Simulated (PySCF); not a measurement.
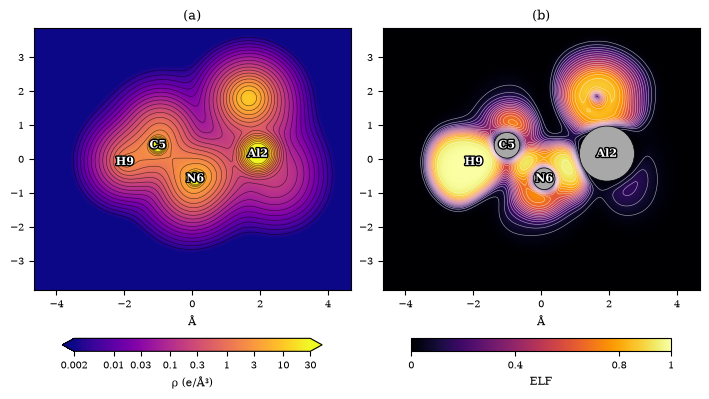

Figure. CH$_{5}$AlF$_{3}$N. (a) electron density; (b) ELF on the plane of atoms Al2, N6 and C5. Grey discs cover the atomic cores in the ELF map.

Geometry: PBE0-D3(BJ)/def2-SVPD.

The calculation used wB97M-D3(BJ)/def2-SVPD, SCF density, gas phase (PySCF).

```xyz
11

F     0.5632    0.5334   -0.7609
Al   -0.0152    1.3073    0.6168
F     0.1677    0.4843    2.0731
F    -1.4148    2.2210    0.4380
C     0.9558    4.1011    0.5886
N     1.3798    2.7119    0.8478
H     0.1200    4.3478    1.2513
H     0.5994    4.1782   -0.4440
H     1.7807    4.8074    0.7476
H     2.1519    2.4556    0.2315
H     1.7343    2.6160    1.8002
```

### Read the bonding off the picture.

The section cuts through Al, C, N and H sites.
C–N (1.48 Å): ρ is about 1.8 e/Å³ halfway; the ELF peaks at about 0.95 between the atoms, as expected for a covalent bond.
Al–N (1.99 Å): ρ is about 0.57 e/Å³ halfway; the ELF peaks at about 0.95 between the atoms: a polar covalent bond.
C–H (1.10 Å): ρ is about 2 e/Å³ halfway; the ELF climbs to about 1 towards the hydrogen, as it does in any bond to H; an ordinary covalent bond to hydrogen.
The ELF also peaks beside F4, away from the bonds: lone-pair regions.

The PySCF run behind this (11 atoms in its input) needed 33 s of wall time on one thread of AMD EPYC 9R45, with a peak memory of 0.8 GiB. The host was shared with other jobs.
